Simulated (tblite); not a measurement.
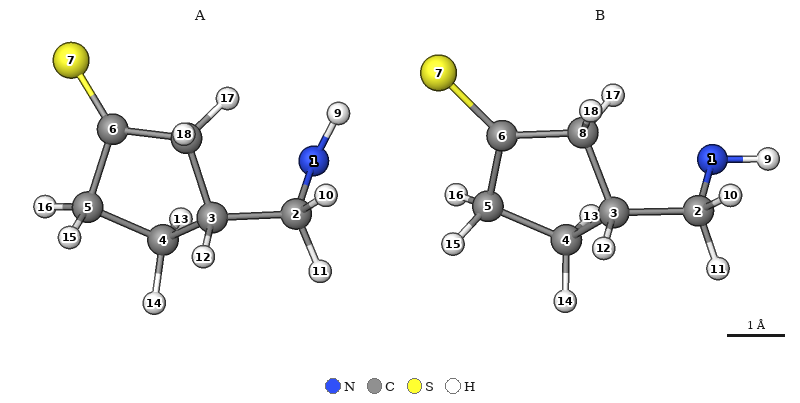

Two geometries of C₆H₁₀NS (multiplicity 2), drawn at one scale. One is the start of a relaxation, the other its converged end. Style: ball-and-stick. Shown at a tilt.

All numbers below come from tblite, GFN2-xTB geometry optimisation, gas phase. 

### Which of the two is the end point?

Structure B is the relaxed one. H9 moves most after the best rigid fit: 1.13 Å. Largest moves by element: H 1.13 Å, S 1.07 Å, C 0.33 Å, N 0.13 Å. Near-neighbour distances that change, for instance: C6–S7 1.448 → 1.623 Å, C3–C4 1.476 → 1.534 Å, N1–C2 1.451 → 1.402 Å, C4–H14 1.128 → 1.089 Å. Bond angles that change, for instance: C3–C4–H13 115.2° → 107.7°, C5–C4–H14 105.2° → 112.6°, H15–C5–H16 114.0° → 107.0°. Groups turn about N1–C2 by about 75°. Over 84 geometry steps the energy falls by 1.577 eV.

Cost: the GFN2-xTB geometry optimisation behind this (18 atoms in its input) needed 0.68 s on one thread of Arm Neoverse V1, with a peak memory of 0.18 GiB. The host was shared with other jobs, which can slow a run.
